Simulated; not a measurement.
**Molecular dynamics of Si$_{2}$NH$_{8}$OF (part 2 of 4)**

Continued. System: Si$_{2}$NH$_{8}$OF. Method: RKS PBE/def2-SVP. It belongs to a series of runs on one base structure; here: dynamics from the highest image of the converged band.

Geometry of the input (Å):
```
Si -0.1636  -0.5963  -1.0603
F  0.8936  1.1347  -0.1708
O  -1.2857  -0.1973  0.0986
Si -1.3138  1.1469  1.1496
H  0.0787  0.1866  -2.3105
H  -0.6628  -1.9491  -1.5103
H  1.5712  0.0316  0.0101
N  1.4914  -1.0957  -0.2776
H  -2.6715  1.0282  1.7952
H  -0.3035  1.0287  2.2552
H  -1.2593  2.4712  0.4523
H  1.4115  -1.7643  0.5003
H  2.2140  -1.4252  -0.9318
```

### What the program printed, continued
```
md step   105: t =    52.50 fs  T =    79.1 K  F+E_penalty+E_count = -22116.94066910 eV  E_kin = 0.112513 eV  conserved = -22116.82815581 eV  (32 SCF iters)
md step   106: t =    53.00 fs  T =    80.8 K  F+E_penalty+E_count = -22116.94306294 eV  E_kin = 0.114910 eV  conserved = -22116.82815312 eV  (31 SCF iters)
md step   107: t =    53.50 fs  T =    81.9 K  F+E_penalty+E_count = -22116.94464433 eV  E_kin = 0.116504 eV  conserved = -22116.82813992 eV  (32 SCF iters)
md step   108: t =    54.00 fs  T =    82.6 K  F+E_penalty+E_count = -22116.94562148 eV  E_kin = 0.117497 eV  conserved = -22116.82812465 eV  (32 SCF iters)
md step   109: t =    54.50 fs  T =    83.1 K  F+E_penalty+E_count = -22116.94624332 eV  E_kin = 0.118130 eV  conserved = -22116.82811305 eV  (32 SCF iters)
md step   110: t =    55.00 fs  T =    83.4 K  F+E_penalty+E_count = -22116.94669350 eV  E_kin = 0.118584 eV  conserved = -22116.82810960 eV  (32 SCF iters)
md step   111: t =    55.50 fs  T =    83.6 K  F+E_penalty+E_count = -22116.94702798 eV  E_kin = 0.118915 eV  conserved = -22116.82811337 eV  (32 SCF iters)
md step   112: t =    56.00 fs  T =    83.7 K  F+E_penalty+E_count = -22116.94718378 eV  E_kin = 0.119062 eV  conserved = -22116.82812147 eV  (32 SCF iters)
md step   113: t =    56.50 fs  T =    83.6 K  F+E_penalty+E_count = -22116.94703734 eV  E_kin = 0.118910 eV  conserved = -22116.82812766 eV  (28 SCF iters)
md step   114: t =    57.00 fs  T =    83.3 K  F+E_penalty+E_count = -22116.94649777 eV  E_kin = 0.118371 eV  conserved = -22116.82812640 eV  (32 SCF iters)
md step   115: t =    57.50 fs  T =    82.6 K  F+E_penalty+E_count = -22116.94559109 eV  E_kin = 0.117476 eV  conserved = -22116.82811483 eV  (31 SCF iters)
md step   116: t =    58.00 fs  T =    81.9 K  F+E_penalty+E_count = -22116.94450093 eV  E_kin = 0.116405 eV  conserved = -22116.82809562 eV  (31 SCF iters)
md step   117: t =    58.50 fs  T =    81.2 K  F+E_penalty+E_count = -22116.94353369 eV  E_kin = 0.115459 eV  conserved = -22116.82807517 eV  (32 SCF iters)
md step   118: t =    59.00 fs  T =    80.8 K  F+E_penalty+E_count = -22116.94301452 eV  E_kin = 0.114952 eV  conserved = -22116.82806250 eV  (32 SCF iters)
md step   119: t =    59.50 fs  T =    80.9 K  F+E_penalty+E_count = -22116.94314898 eV  E_kin = 0.115085 eV  conserved = -22116.82806431 eV  (32 SCF iters)
md step   120: t =    60.00 fs  T =    81.5 K  F+E_penalty+E_count = -22116.94392144 eV  E_kin = 0.115840 eV  conserved = -22116.82808108 eV  (32 SCF iters)
md step   121: t =    60.50 fs  T =    82.3 K  F+E_penalty+E_count = -22116.94509187 eV  E_kin = 0.116987 eV  conserved = -22116.82810532 eV  (32 SCF iters)
md step   122: t =    61.00 fs  T =    83.1 K  F+E_penalty+E_count = -22116.94630993 eV  E_kin = 0.118185 eV  conserved = -22116.82812458 eV  (32 SCF iters)
md step   123: t =    61.50 fs  T =    83.8 K  F+E_penalty+E_count = -22116.94730176 eV  E_kin = 0.119173 eV  conserved = -22116.82812911 eV  (32 SCF iters)
md step   124: t =    62.00 fs  T =    84.3 K  F+E_penalty+E_count = -22116.94803605 eV  E_kin = 0.119922 eV  conserved = -22116.82811397 eV  (32 SCF iters)
md step   125: t =    62.50 fs  T =    84.9 K  F+E_penalty+E_count = -22116.94879933 eV  E_kin = 0.120717 eV  conserved = -22116.82808202 eV  (32 SCF iters)
md step   126: t =    63.00 fs  T =    85.9 K  F+E_penalty+E_count = -22116.95014594 eV  E_kin = 0.122103 eV  conserved = -22116.82804244 eV  (32 SCF iters)
md step   127: t =    63.50 fs  T =    87.7 K  F+E_penalty+E_count = -22116.95274925 eV  E_kin = 0.124743 eV  conserved = -22116.82800624 eV  (32 SCF iters)
md step   128: t =    64.00 fs  T =    90.9 K  F+E_penalty+E_count = -22116.95721972 eV  E_kin = 0.129236 eV  conserved = -22116.82798351 eV  (32 SCF iters)
md step   129: t =    64.50 fs  T =    95.6 K  F+E_penalty+E_count = -22116.96394822 eV  E_kin = 0.135969 eV  conserved = -22116.82797951 eV  (32 SCF iters)
md step   130: t =    65.00 fs  T =   102.0 K  F+E_penalty+E_count = -22116.97301865 eV  E_kin = 0.145023 eV  conserved = -22116.82799516 eV  (32 SCF iters)
md step   131: t =    65.50 fs  T =   109.8 K  F+E_penalty+E_count = -22116.98419376 eV  E_kin = 0.156166 eV  conserved = -22116.82802755 eV  (28 SCF iters)
md step   132: t =    66.00 fs  T =   118.8 K  F+E_penalty+E_count = -22116.99696349 eV  E_kin = 0.168892 eV  conserved = -22116.82807105 eV  (32 SCF iters)
md step   133: t =    66.50 fs  T =   128.4 K  F+E_penalty+E_count = -22117.01063518 eV  E_kin = 0.182516 eV  conserved = -22116.82811887 eV  (32 SCF iters)
md step   134: t =    67.00 fs  T =   138.0 K  F+E_penalty+E_count = -22117.02444207 eV  E_kin = 0.196278 eV  conserved = -22116.82816394 eV  (32 SCF iters)
md step   135: t =    67.50 fs  T =   147.3 K  F+E_penalty+E_count = -22117.03764936 eV  E_kin = 0.209446 eV  conserved = -22116.82820296 eV  (32 SCF iters)
md step   136: t =    68.00 fs  T =   155.7 K  F+E_penalty+E_count = -22117.04962446 eV  E_kin = 0.221392 eV  conserved = -22116.82823261 eV  (32 SCF iters)
md step   137: t =    68.50 fs  T =   162.9 K  F+E_penalty+E_count = -22117.05987601 eV  E_kin = 0.231622 eV  conserved = -22116.82825395 eV  (32 SCF iters)
md step   138: t =    69.00 fs  T =   168.6 K  F+E_penalty+E_count = -22117.06805420 eV  E_kin = 0.239788 eV  conserved = -22116.82826622 eV  (32 SCF iters)
md step   139: t =    69.50 fs  T =   172.8 K  F+E_penalty+E_count = -22117.07395812 eV  E_kin = 0.245691 eV  conserved = -22116.82826749 eV  (32 SCF iters)
md step   140: t =    70.00 fs  T =   175.3 K  F+E_penalty+E_count = -22117.07756854 eV  E_kin = 0.249314 eV  conserved = -22116.82825440 eV  (32 SCF iters)
md step   141: t =    70.50 fs  T =   176.4 K  F+E_penalty+E_count = -22117.07910638 eV  E_kin = 0.250884 eV  conserved = -22116.82822213 eV  (31 SCF iters)
md step   142: t =    71.00 fs  T =   176.5 K  F+E_penalty+E_count = -22117.07908848 eV  E_kin = 0.250917 eV  conserved = -22116.82817100 eV  (32 SCF iters)
md step   143: t =    71.50 fs  T =   176.0 K  F+E_penalty+E_count = -22117.07832021 eV  E_kin = 0.250212 eV  conserved = -22116.82810829 eV  (32 SCF iters)
md step   144: t =    72.00 fs  T =   175.6 K  F+E_penalty+E_count = -22117.07779244 eV  E_kin = 0.249747 eV  conserved = -22116.82804542 eV  (31 SCF iters)
md step   145: t =    72.50 fs  T =   176.2 K  F+E_penalty+E_count = -22117.07849648 eV  E_kin = 0.250500 eV  conserved = -22116.82799680 eV  (31 SCF iters)
md step   146: t =    73.00 fs  T =   178.1 K  F+E_penalty+E_count = -22117.08119812 eV  E_kin = 0.253223 eV  conserved = -22116.82797516 eV  (31 SCF iters)
md step   147: t =    73.50 fs  T =   181.6 K  F+E_penalty+E_count = -22117.08624023 eV  E_kin = 0.258253 eV  conserved = -22116.82798748 eV  (31 SCF iters)
md step   148: t =    74.00 fs  T =   186.7 K  F+E_penalty+E_count = -22117.09343441 eV  E_kin = 0.265401 eV  conserved = -22116.82803327 eV  (31 SCF iters)
md step   149: t =    74.50 fs  T =   192.7 K  F+E_penalty+E_count = -22117.10207471 eV  E_kin = 0.273971 eV  conserved = -22116.82810378 eV  (28 SCF iters)
md step   150: t =    75.00 fs  T =   199.0 K  F+E_penalty+E_count = -22117.11108050 eV  E_kin = 0.282897 eV  conserved = -22116.82818326 eV  (31 SCF iters)
md step   151: t =    75.50 fs  T =   204.7 K  F+E_penalty+E_count = -22117.11924867 eV  E_kin = 0.290997 eV  conserved = -22116.82825177 eV  (30 SCF iters)
md step   152: t =    76.00 fs  T =   209.1 K  F+E_penalty+E_count = -22117.12557219 eV  E_kin = 0.297284 eV  conserved = -22116.82828831 eV  (30 SCF iters)
md step   153: t =    76.50 fs  T =   211.9 K  F+E_penalty+E_count = -22117.12955880 eV  E_kin = 0.301281 eV  conserved = -22116.82827751 eV  (30 SCF iters)
md step   154: t =    77.00 fs  T =   213.3 K  F+E_penalty+E_count = -22117.13145028 eV  E_kin = 0.303231 eV  conserved = -22116.82821922 eV  (30 SCF iters)
md step   155: t =    77.50 fs  T =   213.9 K  F+E_penalty+E_count = -22117.13222109 eV  E_kin = 0.304090 eV  conserved = -22116.82813074 eV  (30 SCF iters)
md step   156: t =    78.00 fs  T =   214.7 K  F+E_penalty+E_count = -22117.13329250 eV  E_kin = 0.305247 eV  conserved = -22116.82804555 eV  (30 SCF iters)
md step   157: t =    78.50 fs  T =   216.6 K  F+E_penalty+E_count = -22117.13600442 eV  E_kin = 0.308003 eV  conserved = -22116.82800132 eV  (29 SCF iters)
md step   158: t =    79.00 fs  T =   220.2 K  F+E_penalty+E_count = -22117.14104597 eV  E_kin = 0.313027 eV  conserved = -22116.82801903 eV  (30 SCF iters)
md step   159: t =    79.50 fs  T =   225.1 K  F+E_penalty+E_count = -22117.14813612 eV  E_kin = 0.320044 eV  conserved = -22116.82809235 eV  (30 SCF iters)
md step   160: t =    80.00 fs  T =   230.6 K  F+E_penalty+E_count = -22117.15613388 eV  E_kin = 0.327945 eV  conserved = -22116.82818857 eV  (30 SCF iters)
md step   161: t =    80.50 fs  T =   235.8 K  F+E_penalty+E_count = -22117.16353408 eV  E_kin = 0.335266 eV  conserved = -22116.82826782 eV  (30 SCF iters)
md step   162: t =    81.00 fs  T =   239.7 K  F+E_penalty+E_count = -22117.16907866 eV  E_kin = 0.340776 eV  conserved = -22116.82830254 eV  (30 SCF iters)
md step   163: t =    81.50 fs  T =   241.9 K  F+E_penalty+E_count = -22117.17218762 eV  E_kin = 0.343900 eV  conserved = -22116.82828736 eV  (30 SCF iters)
md step   164: t =    82.00 fs  T =   242.5 K  F+E_penalty+E_count = -22117.17305571 eV  E_kin = 0.344820 eV  conserved = -22116.82823609 eV  (30 SCF iters)
md step   165: t =    82.50 fs  T =   242.1 K  F+E_penalty+E_count = -22117.17245088 eV  E_kin = 0.344281 eV  conserved = -22116.82817010 eV  (30 SCF iters)
md step   166: t =    83.00 fs  T =   241.4 K  F+E_penalty+E_count = -22117.17137616 eV  E_kin = 0.343264 eV  conserved = -22116.82811223 eV  (30 SCF iters)
md step   167: t =    83.50 fs  T =   241.0 K  F+E_penalty+E_count = -22117.17074041 eV  E_kin = 0.342667 eV  conserved = -22116.82807379 eV  (30 SCF iters)
md step   168: t =    84.00 fs  T =   241.3 K  F+E_penalty+E_count = -22117.17115955 eV  E_kin = 0.343101 eV  conserved = -22116.82805820 eV  (28 SCF iters)
md step   169: t =    84.50 fs  T =   242.5 K  F+E_penalty+E_count = -22117.17289188 eV  E_kin = 0.344829 eV  conserved = -22116.82806255 eV  (29 SCF iters)
md step   170: t =    85.00 fs  T =   244.6 K  F+E_penalty+E_count = -22117.17587756 eV  E_kin = 0.347796 eV  conserved = -22116.82808110 eV  (30 SCF iters)
md step   171: t =    85.50 fs  T =   247.4 K  F+E_penalty+E_count = -22117.17982579 eV  E_kin = 0.351717 eV  conserved = -22116.82810873 eV  (30 SCF iters)
md step   172: t =    86.00 fs  T =   250.5 K  F+E_penalty+E_count = -22117.18430094 eV  E_kin = 0.356160 eV  conserved = -22116.82814136 eV  (30 SCF iters)
md step   173: t =    86.50 fs  T =   253.6 K  F+E_penalty+E_count = -22117.18879003 eV  E_kin = 0.360614 eV  conserved = -22116.82817637 eV  (30 SCF iters)
md step   174: t =    87.00 fs  T =   256.4 K  F+E_penalty+E_count = -22117.19275885 eV  E_kin = 0.364550 eV  conserved = -22116.82820881 eV  (30 SCF iters)
md step   175: t =    87.50 fs  T =   258.5 K  F+E_penalty+E_count = -22117.19573403 eV  E_kin = 0.367504 eV  conserved = -22116.82823013 eV  (30 SCF iters)
md step   176: t =    88.00 fs  T =   259.7 K  F+E_penalty+E_count = -22117.19743287 eV  E_kin = 0.369203 eV  conserved = -22116.82822974 eV  (29 SCF iters)
md step   177: t =    88.50 fs  T =   260.0 K  F+E_penalty+E_count = -22117.19791494 eV  E_kin = 0.369713 eV  conserved = -22116.82820175 eV  (30 SCF iters)
md step   178: t =    89.00 fs  T =   259.9 K  F+E_penalty+E_count = -22117.19765562 eV  E_kin = 0.369502 eV  conserved = -22116.82815334 eV  (30 SCF iters)
md step   179: t =    89.50 fs  T =   259.7 K  F+E_penalty+E_count = -22117.19742103 eV  E_kin = 0.369314 eV  conserved = -22116.82810715 eV  (30 SCF iters)
md step   180: t =    90.00 fs  T =   260.1 K  F+E_penalty+E_count = -22117.19791933 eV  E_kin = 0.369828 eV  conserved = -22116.82809117 eV  (30 SCF iters)
md step   181: t =    90.50 fs  T =   261.1 K  F+E_penalty+E_count = -22117.19938625 eV  E_kin = 0.371266 eV  conserved = -22116.82811988 eV  (31 SCF iters)
md step   182: t =    91.00 fs  T =   262.5 K  F+E_penalty+E_count = -22117.20137443 eV  E_kin = 0.373192 eV  conserved = -22116.82818292 eV  (31 SCF iters)
md step   183: t =    91.50 fs  T =   263.5 K  F+E_penalty+E_count = -22117.20291125 eV  E_kin = 0.374661 eV  conserved = -22116.82825070 eV  (29 SCF iters)
md step   184: t =    92.00 fs  T =   263.5 K  F+E_penalty+E_count = -22117.20294077 eV  E_kin = 0.374649 eV  conserved = -22116.82829206 eV  (30 SCF iters)
md step   185: t =    92.50 fs  T =   262.0 K  F+E_penalty+E_count = -22117.20079319 eV  E_kin = 0.372501 eV  conserved = -22116.82829267 eV  (30 SCF iters)
md step   186: t =    93.00 fs  T =   258.9 K  F+E_penalty+E_count = -22117.19644066 eV  E_kin = 0.368190 eV  conserved = -22116.82825115 eV  (29 SCF iters)
md step   187: t =    93.50 fs  T =   254.8 K  F+E_penalty+E_count = -22117.19050280 eV  E_kin = 0.362321 eV  conserved = -22116.82818160 eV  (28 SCF iters)
md step   188: t =    94.00 fs  T =   250.3 K  F+E_penalty+E_count = -22117.18405020 eV  E_kin = 0.355949 eV  conserved = -22116.82810123 eV  (30 SCF iters)
md step   189: t =    94.50 fs  T =   246.4 K  F+E_penalty+E_count = -22117.17833950 eV  E_kin = 0.350313 eV  conserved = -22116.82802617 eV  (30 SCF iters)
md step   190: t =    95.00 fs  T =   243.8 K  F+E_penalty+E_count = -22117.17455465 eV  E_kin = 0.346585 eV  conserved = -22116.82796983 eV  (29 SCF iters)
md step   191: t =    95.50 fs  T =   243.1 K  F+E_penalty+E_count = -22117.17358644 eV  E_kin = 0.345643 eV  conserved = -22116.82794317 eV  (30 SCF iters)
md step   192: t =    96.00 fs  T =   244.7 K  F+E_penalty+E_count = -22117.17585414 eV  E_kin = 0.347899 eV  conserved = -22116.82795507 eV  (30 SCF iters)
md step   193: t =    96.50 fs  T =   248.4 K  F+E_penalty+E_count = -22117.18117224 eV  E_kin = 0.353164 eV  conserved = -22116.82800799 eV  (30 SCF iters)
md step   194: t =    97.00 fs  T =   253.6 K  F+E_penalty+E_count = -22117.18870465 eV  E_kin = 0.360607 eV  conserved = -22116.82809768 eV  (30 SCF iters)
md step   195: t =    97.50 fs  T =   259.4 K  F+E_penalty+E_count = -22117.19705440 eV  E_kin = 0.368849 eV  conserved = -22116.82820559 eV  (30 SCF iters)
md step   196: t =    98.00 fs  T =   264.6 K  F+E_penalty+E_count = -22117.20456117 eV  E_kin = 0.376260 eV  conserved = -22116.82830111 eV  (30 SCF iters)
md step   197: t =    98.50 fs  T =   268.3 K  F+E_penalty+E_count = -22117.20979112 eV  E_kin = 0.381443 eV  conserved = -22116.82834823 eV  (30 SCF iters)
md step   198: t =    99.00 fs  T =   269.9 K  F+E_penalty+E_count = -22117.21209051 eV  E_kin = 0.383769 eV  conserved = -22116.82832161 eV  (30 SCF iters)
md step   199: t =    99.50 fs  T =   269.9 K  F+E_penalty+E_count = -22117.21194113 eV  E_kin = 0.383714 eV  conserved = -22116.82822713 eV  (30 SCF iters)
these checks for a lower state are left out or cut short: starts, cluster_reference, orbital_swaps, neighbouring_geometries, increment
1319 factors; their error is unknown
mean field -22117.21083691 eV, -812.7925066724 hartree, gradient 2.4e-5 eV, S^2 0.000000; 0 other end points of the search recorded, 0 dependent functions left out
the calculation of the forces begins
reference -22117.21087852 eV, -812.7925082016 hartree; 30, 30 occupied and 88, 88 virtual orbitals, 1319 factors
1319 factors; their error is unknown
mean field -22117.21083691 eV, -812.7925066724 hartree, gradient 2.4e-5 eV, S^2 0.000000; 1 other end points of the search recorded, 0 dependent functions left out
the calculation of the forces begins
reference -22117.21087852 eV, -812.7925082016 hartree; 30, 30 occupied and 88, 88 virtual orbitals, 1319 factors
md step   200: t =   100.00 fs  T =   269.2 K  F+E_penalty+E_count = -22117.21083691 eV  E_kin = 0.382727 eV  conserved = -22116.82810945 eV  (28 SCF iters)
```

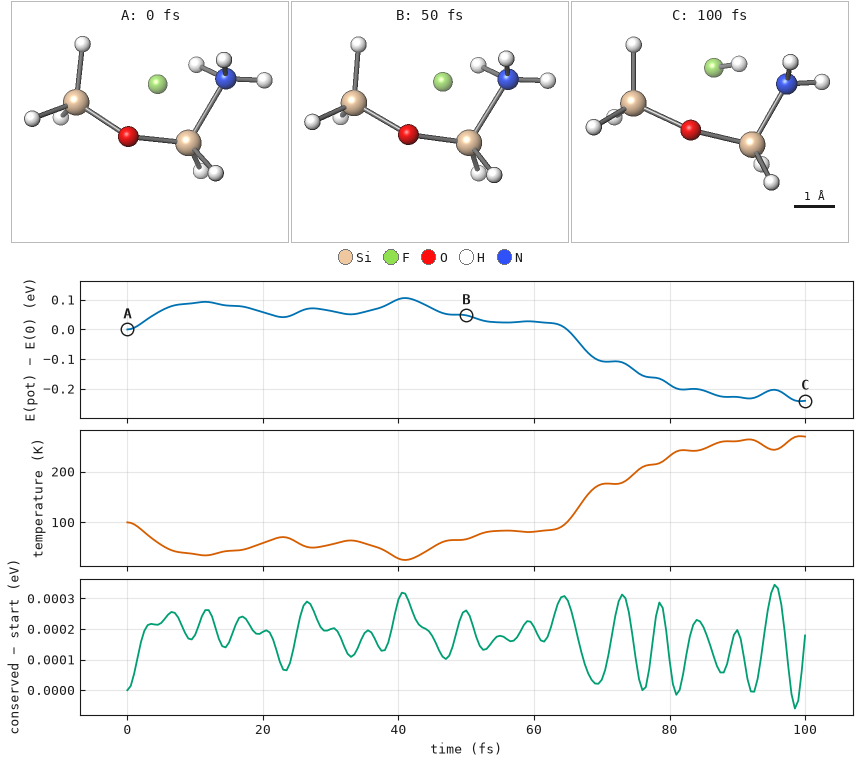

Figure 1. Frames of the molecular dynamics (ball-and-stick, seen on its broad side) above the curves, on which the letters mark them. The trajectory kept here has 201 frames over 100 fs. The temperature starts at 100 K, ranges from 26 to 270 K and averages 180 K over the second half. The potential energy ends 0.240 eV below its first value. The conserved quantity stays within 0.0004 eV. After an unweighted best fit of the last frame on the first, the root-mean-square displacement is 0.29 Å, and F2 has moved furthest (0.57 Å).

```
Total energy: -22117.21087852 eV, -812.7925082016 hartree
Atom 0 at    -0.258599    -0.833942    -1.090017 Å, force     0.526014    -0.312512     0.004265 eV/Å
Atom 1 at     1.234660     1.535713    -0.065174 Å, force    -0.138243     0.715983     0.030918 eV/Å
Atom 2 at    -1.136518    -0.158177     0.128184 Å, force    -0.279596     0.037040     0.042644 eV/Å
Atom 3 at    -1.422949     1.133310     1.160545 Å, force    -0.254781     0.087770     0.225030 eV/Å
Atom 4 at     0.101383     0.088642    -2.197688 Å, force    -0.151450     0.078670    -0.292671 eV/Å
Atom 5 at    -1.004285    -2.048713    -1.576126 Å, force    -0.017789     0.109864     0.066931 eV/Å
Atom 6 at     1.435014     0.612675    -0.004051 Å, force     0.270926    -0.986239     0.077791 eV/Å
Atom 7 at     1.341230    -1.205358    -0.401361 Å, force    -0.052723     0.245089     0.317298 eV/Å
Atom 8 at    -2.835820     0.926762     1.642030 Å, force     0.074037    -0.073264     0.110107 eV/Å
Atom 9 at    -0.481637     1.129341     2.332415 Å, force    -0.013014    -0.090790    -0.035995 eV/Å
Atom 10 at    -1.425848     2.486047     0.529458 Å, force     0.143085     0.047833    -0.241246 eV/Å
Atom 11 at     1.434019    -1.901738     0.349610 Å, force    -0.188288     0.109911     0.008029 eV/Å
Atom 12 at     2.132132    -1.339786    -1.032571 Å, force     0.081822     0.030646    -0.313101 eV/Å
Dipole moment:     0.319981    -0.585182    -0.103525 e Å
```

### Trajectory as extended XYZ (Å, eV, eV/Å), 35 of the 201 frames kept, from step=0 to step=200
```
13
Properties=species:S:1:pos:R:3:forces:R:3 step=0 time_fs=0.0 energy=-22116.97047 temperature=100.0
Si   -0.1636   -0.5963   -1.0603    0.0095   0.0075   0.0038
F     0.8936    1.1347   -0.1708   -0.0008  -0.0020   0.0027
O    -1.2857   -0.1973    0.0986   -0.0060  -0.0006   0.0049
Si   -1.3138    1.1469    1.1496    0.0002  -0.0036  -0.0012
H     0.0787    0.1866   -2.3105    0.0040  -0.0037  -0.0021
H    -0.6628   -1.9491   -1.5103   -0.0025   0.0002   0.0006
H     1.5712    0.0316    0.0101   -0.0053   0.0021  -0.0030
N     1.4914   -1.0957   -0.2776    0.0041   0.0012  -0.0124
H    -2.6715    1.0282    1.7952    0.0012   0.0002   0.0003
H    -0.3035    1.0287    2.2552   -0.0001   0.0006   0.0007
H    -1.2593    2.4712    0.4523   -0.0010  -0.0001   0.0002
H     1.4115   -1.7643    0.5003   -0.0034   0.0027   0.0018
H     2.2140   -1.4252   -0.9318    0.0000  -0.0044   0.0038
```

Timing: the PBE/def2-SVP dynamics run behind this (13 atoms in its input) took 4.4 min (wall time) on 2 threads of Intel Xeon 6975P-C (Granite Rapids), with a peak memory of 0.17 GiB. Command: `dft run input.yaml --threads 2 --pin off --max-ram 3072MiB --backend cpu --events-out ev --progress --plain --runs-dir out`. The host was shared, and the program was a development build.
